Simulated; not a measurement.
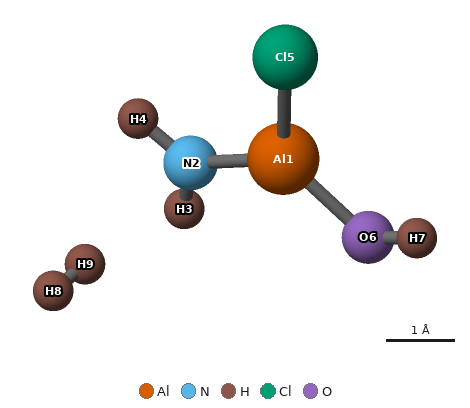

Figure 1. The structure as given in the input (ball-and-stick view, seen at a tilt; atoms are numbered from 1 in the order of the input). Sticks mark near contacts.

## Nudged elastic band, with input and output: AlNH5ClO

AlNH5ClO, computed with RKS BLYP-D4/6-31G*.

It belongs to a series of runs on one base structure; here: band between the two ends. Figures and captions count atoms from 1; the log counts them from 0 in places.

### Input
```yaml
crystal:
  periodic: [false, false, false]
  atoms:
    - { symbol: Al, position_ang: [-0.251382, 0.322271, 0.126969] }
    - { symbol: "N", position_ang: [0.001285, 0.156834, 1.875773] }
    - { symbol: H, position_ang: [-0.740507, -0.034913, 2.548298] }
    - { symbol: H, position_ang: [0.901156, 0.269002, 2.340557] }
    - { symbol: Cl, position_ang: [1.423329, 0.731879, -1.123571] }
    - { symbol: O, position_ang: [-1.836395, 0.130233, -0.511296] }
    - { symbol: H, position_ang: [-1.967265, 0.153064, -1.477493] }
    - { symbol: H, position_ang: [0.85691, -3.184467, 1.784333] }
    - { symbol: H, position_ang: [0.64967, -2.4629, 1.776331] }
basis:
  gaussian: { orbitals: "6-31G*" }
hamiltonian:
  xc: blyp
  dispersion: d4
neb:
  order_check: false
  images: 5
  f_tol: 0.05
  max_iterations: 60
  final_atoms:
    - { symbol: Al, position_ang: [0.06215093, -0.78420684, 0.03672391] }
    - { symbol: "N", position_ang: [0.12454046, -0.33039104, 2.03828433] }
    - { symbol: H, position_ang: [-0.79209667, 0.08120445, 2.26587986] }
    - { symbol: H, position_ang: [0.84961176, 0.37573616, 2.22414734] }
    - { symbol: Cl, position_ang: [1.66438557, 0.51989308, -0.66833266] }
    - { symbol: O, position_ang: [-1.57576086, -0.18885944, -0.12866014] }
    - { symbol: H, position_ang: [-1.97353363, -0.1195949, -1.01604926] }
    - { symbol: H, position_ang: [0.39082107, -2.34084776, -0.07362011] }
    - { symbol: H, position_ang: [0.28668236, -1.13193069, 2.66152774] }
  initial_path:
    images:
      - { positions_ang: [[-0.251382, 0.322271, 0.126969], [0.001285, 0.156834, 1.875773], [-0.740507, -0.034913, 2.548298], [0.901156, 0.269002, 2.340557], [1.423329, 0.731879, -1.123571], [-1.836395, 0.130233, -0.511296], [-1.967265, 0.153064, -1.477493], [0.85691, -3.184467, 1.784333], [0.64967, -2.4629, 1.776331]] }
      - { positions_ang: [[-0.1698242, 0.22843964, 0.09205997], [0.01435721, 0.07739055, 2.01333357], [-0.77082506, -0.14365335, 2.63967117], [0.91227392, 0.22634953, 2.49794581], [1.58233383, 0.50703609, -1.12686578], [-1.74624768, 0.12796451, -0.6182985], [-2.0085442, -0.13848463, -1.20436448], [0.68985973, -2.69560729, 1.35864949], [0.53341745, -2.10843205, 1.68776975]] }
      - { positions_ang: [[-0.0882664, 0.13460828, 0.05715094], [0.02742943, -0.0020529, 2.15089414], [-0.80114312, -0.2523937, 2.73104434], [0.92339184, 0.18369706, 2.65533461], [1.74133866, 0.28219319, -1.13016056], [-1.65610037, 0.12569602, -0.725301], [-2.04982341, -0.43003325, -0.93123595], [0.52280947, -2.20674759, 0.93296598], [0.4171649, -1.7539641, 1.5992085]] }
      - { positions_ang: [[-0.00670859, 0.04077692, 0.02224191], [0.04050164, -0.08149635, 2.28845471], [-0.83146118, -0.36113405, 2.82241751], [0.93450977, 0.14104458, 2.81272342], [1.90034349, 0.05735028, -1.13345534], [-1.56595305, 0.12342753, -0.8323035], [-2.09110261, -0.72158188, -0.65810743], [0.3557592, -1.71788788, 0.50728247], [0.30091235, -1.39949615, 1.51064726]] }
      - { positions_ang: [[0.01624458, -0.23421767, 0.02706924], [0.06851458, -0.16446125, 2.20506458], [-0.81833968, -0.21368788, 2.63690496], [0.90621043, 0.21927511, 2.61653139], [1.82169085, 0.21153121, -0.97841444], [-1.56922232, 0.01933187, -0.59775572], [-2.05191295, -0.52091955, -0.77742137], [0.36744649, -1.92554118, 0.31364827], [0.29616902, -1.31030766, 1.89427409]] }
      - { positions_ang: [[0.03919776, -0.50921226, 0.03189657], [0.09652752, -0.24742614, 2.12167445], [-0.80521818, -0.06624172, 2.45139241], [0.8779111, 0.29750563, 2.42033937], [1.74303821, 0.36571215, -0.82337355], [-1.57249159, -0.08476379, -0.36320793], [-2.01272329, -0.32025723, -0.89673532], [0.37913378, -2.13319447, 0.12001408], [0.29142569, -1.22111918, 2.27790091]] }
      - { positions_ang: [[0.06215093, -0.78420684, 0.03672391], [0.12454046, -0.33039104, 2.03828433], [-0.79209667, 0.08120445, 2.26587986], [0.84961176, 0.37573616, 2.22414734], [1.66438557, 0.51989308, -0.66833266], [-1.57576086, -0.18885944, -0.12866014], [-1.97353363, -0.1195949, -1.01604926], [0.39082107, -2.34084776, -0.07362011], [0.28668236, -1.13193069, 2.66152774]] }
```

Run as:
```bash
dft run input.yaml --threads 1 --pin off --max-ram 2048MiB --backend cpu --events-out ev --progress --plain --runs-dir out
```

### What the program printed
```
Engine: dft, aarch64-unknown-linux-gnu
Functional definition: BLYP
  parameter beta = 0.0042
  parameter a = 0.04918
  parameter b = 0.132
  parameter c = 0.2533
  parameter d = 0.349
  exchange = b88_x(beta = beta)
  correlation = lyp_c(a = a, b = b, c = c, d = d)
978 factors; their error is unknown
mean field evaluation 1: about -22723.6792 eV, gradient 9.1e1 eV
mean field evaluation 2: about -22646.6036 eV, gradient 1.9e2 eV
mean field evaluation 4: about -22738.4313 eV, gradient 2.2e1 eV
mean field evaluation 8: about -22739.4651 eV, gradient 8.3e-2 eV
mean field evaluation 16: about -22739.4357 eV, gradient 4.2e-5 eV
mean field -22739.43565426 eV, -835.6588469509 hartree, gradient 4.2e-5 eV, S^2 0.000000; 0 other end points of the search recorded, 0 dependent functions left out
the calculation of the forces begins
reference -22739.43601352 eV, -835.6588601537 hartree; 25, 25 occupied and 53, 53 virtual orbitals, 978 factors
978 factors; their error is unknown
mean field evaluation 32: about -22740.0657 eV, gradient 5.0e-5 eV
mean field -22740.06571511 eV, -835.6820012601 hartree, gradient 5.0e-5 eV, S^2 0.000000; 0 other end points of the search recorded, 0 dependent functions left out
[... from here on the field's lines of each further geometry are left out, up to the last ...]
NEB iter   1: max|band force component| = 3.337e1 eV/Å  barrier→ = 4.7697 eV  barrier← = 5.4398 eV  Δτ_max = 0.2000 Å  (187 SCF iters)
NEB iter   2: max|band force component| = 2.131e0 eV/Å  barrier→ = 1.2192 eV  barrier← = 1.8892 eV  Δτ_max = 0.1997 Å  (168 SCF iters)
NEB iter   3: max|band force component| = 4.924e0 eV/Å  barrier→ = 1.1351 eV  barrier← = 1.8051 eV  Δτ_max = 0.1001 Å  (152 SCF iters)
NEB iter   4: max|band force component| = 6.037e-1 eV/Å  barrier→ = 0.6041 eV  barrier← = 1.2741 eV  Δτ_max = 0.1946 Å  (145 SCF iters)
NEB iter   5: max|band force component| = 1.171e0 eV/Å  barrier→ = 0.7339 eV  barrier← = 1.4039 eV  Δτ_max = 0.0990 Å  (152 SCF iters)
NEB iter   6: max|band force component| = 1.370e0 eV/Å  barrier→ = 0.6123 eV  barrier← = 1.2823 eV  CI = image 4  Δτ_max = 0.2000 Å  (140 SCF iters)
NEB iter   7: max|band force component| = 9.467e0 eV/Å  barrier→ = 1.1775 eV  barrier← = 1.8475 eV  CI = image 2  Δτ_max = 0.1008 Å  (155 SCF iters)
NEB iter   8: max|band force component| = 7.804e0 eV/Å  barrier→ = 0.9260 eV  barrier← = 1.5961 eV  CI = image 2  Δτ_max = 0.1936 Å  (140 SCF iters)
NEB iter   9: max|band force component| = 6.067e0 eV/Å  barrier→ = 0.8709 eV  barrier← = 1.5410 eV  CI = image 4  Δτ_max = 0.1856 Å  (139 SCF iters)
NEB iter  10: max|band force component| = 1.099e0 eV/Å  barrier→ = 0.8449 eV  barrier← = 1.5150 eV  CI = image 4  Δτ_max = 0.1953 Å  (143 SCF iters)
NEB iter  11: max|band force component| = 3.410e-1 eV/Å  barrier→ = 0.8251 eV  barrier← = 1.4952 eV  CI = image 4  Δτ_max = 0.2000 Å  (151 SCF iters)
NEB iter  12: max|band force component| = 5.988e-1 eV/Å  barrier→ = 0.8125 eV  barrier← = 1.4826 eV  CI = image 4  Δτ_max = 0.0994 Å  (138 SCF iters)
NEB iter  13: max|band force component| = 5.861e-1 eV/Å  barrier→ = 0.8081 eV  barrier← = 1.4781 eV  CI = image 4  Δτ_max = 0.0503 Å  (143 SCF iters)
NEB iter  14: max|band force component| = 4.818e-1 eV/Å  barrier→ = 0.8068 eV  barrier← = 1.4769 eV  CI = image 4  Δτ_max = 0.0500 Å  (142 SCF iters)
NEB iter  15: max|band force component| = 3.389e-1 eV/Å  barrier→ = 0.8062 eV  barrier← = 1.4762 eV  CI = image 4  Δτ_max = 0.0502 Å  (145 SCF iters)
NEB iter  16: max|band force component| = 1.255e-1 eV/Å  barrier→ = 0.8059 eV  barrier← = 1.4759 eV  CI = image 4  Δτ_max = 0.0694 Å  (144 SCF iters)
NEB iter  17: max|band force component| = 6.142e-2 eV/Å  barrier→ = 0.8058 eV  barrier← = 1.4759 eV  CI = image 4  Δτ_max = 0.0300 Å  (142 SCF iters)
NEB iter  18: max|band force component| = 7.884e-2 eV/Å  barrier→ = 0.8058 eV  barrier← = 1.4759 eV  CI = image 4  Δτ_max = 0.0150 Å  (123 SCF iters)
the calculation of the forces begins
reference -22739.84031748 eV, -835.6737180502 hartree; 25, 25 occupied and 53, 53 virtual orbitals, 978 factors
978 factors; their error is unknown
mean field evaluation 832: about -22646.2824 eV, gradient 1.9e2 eV
mean field -22738.59078047 eV, -835.6277984120 hartree, gradient 1.1e-5 eV, S^2 0.000000; 1 other end points of the search recorded, 0 dependent functions left out
the calculation of the forces begins
reference -22738.59112707 eV, -835.6278111493 hartree; 25, 25 occupied and 53, 53 virtual orbitals, 978 factors
NEB iter  19: max|band force component| = 4.601e-2 eV/Å  barrier→ = 0.8058 eV  barrier← = 1.4759 eV  CI = image 4  Δτ_max = 0.0000 Å  (252 SCF iters)
```

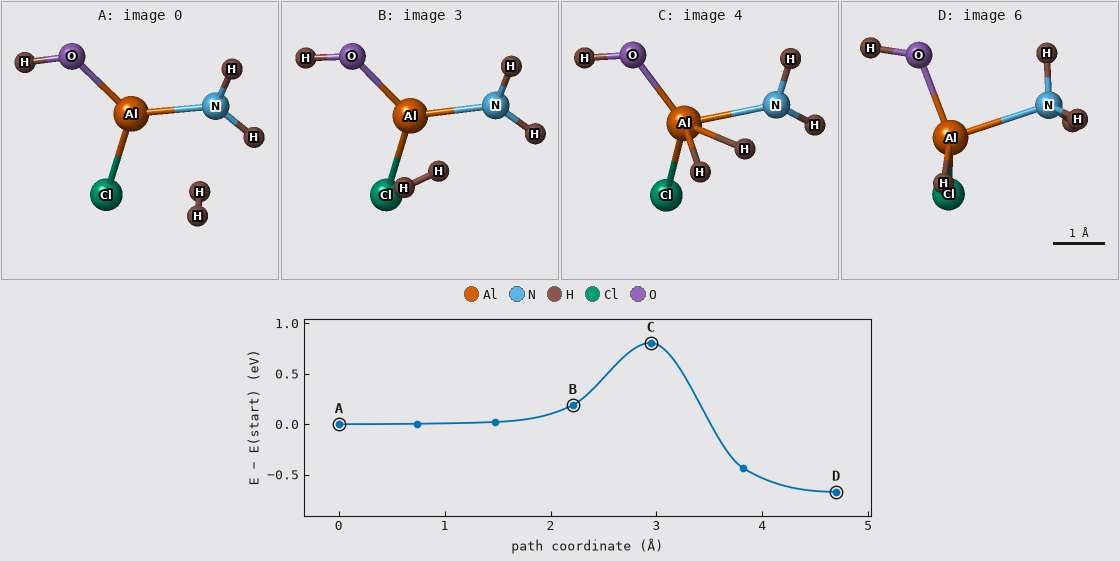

Figure 2. Images of the last band (counted from 0; ball-and-stick, seen at a tilt) above the energy along the path; the line is a cubic interpolation that uses the forces. The highest image is number 4, 0.806 eV above the start and 1.476 eV above the end (the climbing image); the end lies 0.670 eV below the start. The path is 4.70 Å long. The band converged in 19 iterations.

```
Total energy: -22738.95313040 eV, -835.6411145261 hartree
Atom 0 at    -0.044254    -0.342763     0.209800 Å, force    -0.003905    -0.000240     0.000999 eV/Å
Atom 1 at     0.124682    -0.173252     2.092934 Å, force     0.000896     0.001060    -0.001847 eV/Å
Atom 2 at    -0.706747    -0.032342     2.677787 Å, force    -0.000149    -0.000482     0.000539 eV/Å
Atom 3 at     0.938018     0.272644     2.530174 Å, force     0.000062     0.000079    -0.000039 eV/Å
Atom 4 at     1.640148     0.319460    -0.927228 Å, force     0.000486     0.000439     0.000275 eV/Å
Atom 5 at    -1.674904    -0.183536    -0.321203 Å, force     0.005088    -0.001100    -0.002810 eV/Å
Atom 6 at    -1.885676    -0.222862    -1.272226 Å, force    -0.002177     0.000780     0.001894 eV/Å
Atom 7 at     0.329110    -2.054519     0.746795 Å, force    -0.000245     0.001595     0.001516 eV/Å
Atom 8 at     0.316424    -1.501828     1.603069 Å, force    -0.000056    -0.002132    -0.000526 eV/Å
Dipole moment:    -0.184623    -0.017235     0.444256 e Å
this run last wrote the band of iteration 19 to [file]
```

### The last band as extended XYZ (Å, eV, eV/Å)
```
9
Properties=species:S:1:pos:R:3:forces:R:3 image=0 energy=-22739.75858
Al   -0.2514    0.3223    0.1270    0.0028  -0.0002  -0.0029
N     0.0013    0.1568    1.8758    0.0106   0.0028  -0.0047
H    -0.7405   -0.0349    2.5483   -0.0025  -0.0010   0.0037
H     0.9012    0.2690    2.3406   -0.0057  -0.0013   0.0020
Cl    1.4233    0.7319   -1.1236   -0.0058  -0.0009   0.0036
O    -1.8364    0.1302   -0.5113    0.0034  -0.0008  -0.0075
H    -1.9673    0.1531   -1.4775   -0.0020   0.0005   0.0059
H     0.8569   -3.1845    1.7843   -0.0026   0.0057  -0.0008
H     0.6497   -2.4629    1.7763    0.0019  -0.0047   0.0008
9
Properties=species:S:1:pos:R:3:forces:R:3 image=1 energy=-22739.75426
Al   -0.2175    0.2608    0.2243    0.0005   0.0003  -0.0032
N     0.0002    0.2580    1.9854   -0.0011   0.0007   0.0003
H    -0.7558    0.1297    2.6573    0.0006  -0.0016  -0.0012
H     0.8905    0.4123    2.4562   -0.0003  -0.0030  -0.0014
Cl    1.4832    0.5508   -1.0238   -0.0010   0.0029  -0.0017
O    -1.7898    0.0122   -0.4260   -0.0025   0.0019   0.0005
H    -1.9003   -0.0663   -1.3917   -0.0009   0.0051  -0.0028
H     0.7379   -3.0871    1.3127    0.0037  -0.0041   0.0071
H     0.5883   -2.3895    1.5456    0.0011  -0.0022   0.0024
9
Properties=species:S:1:pos:R:3:forces:R:3 image=2 energy=-22739.73682
Al   -0.1630    0.1633    0.3250    0.0113   0.0596  -0.0263
N     0.0282    0.2816    2.0852   -0.0027   0.0039  -0.0063
H    -0.7377    0.1942    2.7519   -0.0005   0.0061   0.0122
H     0.9119    0.4674    2.5566   -0.0016   0.0048   0.0099
Cl    1.5520    0.4062   -0.9154   -0.0084  -0.0080   0.0030
O    -1.7269   -0.1089   -0.3336   -0.0287  -0.0081   0.0096
H    -1.8360   -0.2185   -1.2960    0.0123   0.0070  -0.0080
H     0.5182   -2.8334    0.8347    0.0166  -0.0364   0.0017
H     0.4901   -2.2709    1.3315    0.0018  -0.0289   0.0042
9
Properties=species:S:1:pos:R:3:forces:R:3 image=3 energy=-22739.56962
Al   -0.0976   -0.0043    0.3307   -0.0474   0.2512   0.0942
N     0.0749    0.0814    2.1055   -0.0429   0.2241   0.0081
H    -0.7162    0.0263    2.7459   -0.0064   0.0768   0.0458
H     0.9384    0.3078    2.5954    0.0014   0.0626   0.0373
Cl    1.6161    0.3042   -0.8972   -0.0257  -0.0326   0.0102
O    -1.6795   -0.1876   -0.3147    0.0015  -0.0266  -0.0008
H    -1.8347   -0.1795   -1.2766    0.0349  -0.0079  -0.0013
H     0.3754   -2.3497    0.7103    0.0435  -0.2321  -0.0003
H     0.3600   -1.9177    1.3405    0.0411  -0.3156  -0.1934
9
Properties=species:S:1:pos:R:3:forces:R:3 image=4 energy=-22738.95278
Al   -0.0443   -0.3428    0.2098   -0.0039  -0.0002   0.0010
N     0.1247   -0.1733    2.0929    0.0009   0.0011  -0.0018
H    -0.7067   -0.0323    2.6778   -0.0001  -0.0005   0.0005
H     0.9380    0.2726    2.5302    0.0001   0.0001   0.0000
Cl    1.6401    0.3195   -0.9272    0.0005   0.0004   0.0003
O    -1.6749   -0.1835   -0.3212    0.0051  -0.0011  -0.0028
H    -1.8857   -0.2229   -1.2722   -0.0022   0.0008   0.0019
H     0.3291   -2.0545    0.7468   -0.0002   0.0016   0.0015
H     0.3164   -1.5018    1.6031   -0.0001  -0.0021  -0.0005
9
Properties=species:S:1:pos:R:3:forces:R:3 image=5 energy=-22740.19416
Al   -0.0073   -0.6116    0.0601    0.0318  -0.2175  -0.1196
N     0.1322   -0.2697    2.0722    0.0097  -0.0800  -0.0177
H    -0.7287   -0.0243    2.5798   -0.0109   0.0123  -0.0782
H     0.9101    0.2972    2.4348   -0.0128   0.0116  -0.0776
Cl    1.6391    0.4489   -0.8631    0.0036   0.0874   0.0487
O    -1.6415   -0.1311   -0.2969    0.0250   0.0569   0.0221
H    -1.9342   -0.1971   -1.2254   -0.0394   0.0362   0.0397
H     0.3249   -2.1615    0.3517   -0.0184  -0.0895  -0.3175
H     0.3421   -1.2699    2.2266    0.0116   0.1825   0.5001
9
Properties=species:S:1:pos:R:3:forces:R:3 image=6 energy=-22740.42864
Al    0.0622   -0.7842    0.0367    0.0021  -0.0084  -0.0012
N     0.1245   -0.3304    2.0383   -0.0007   0.0096  -0.0013
H    -0.7921    0.0812    2.2659    0.0052  -0.0035   0.0027
H     0.8496    0.3757    2.2241   -0.0027  -0.0041  -0.0011
Cl    1.6644    0.5199   -0.6683   -0.0016   0.0031   0.0032
O    -1.5758   -0.1889   -0.1287    0.0025  -0.0038  -0.0217
H    -1.9735   -0.1196   -1.0160    0.0045   0.0000   0.0222
H     0.3908   -2.3408   -0.0736   -0.0057   0.0047   0.0008
H     0.2867   -1.1319    2.6615   -0.0036   0.0023  -0.0036
```

### Summary

| quantity | value |
| --- | --- |
| outcome | converged |
| highest image above the start | 0.806 eV |
| highest image above the end | 1.476 eV |
| hardware | 1 thread of Arm Neoverse V1, 24 GiB of memory available, shared host |
| wall time | 4.3 min |
| peak memory | 0.12 GiB |

### Remarks

Whether the highest image is a saddle point, and of what order, was not checked.
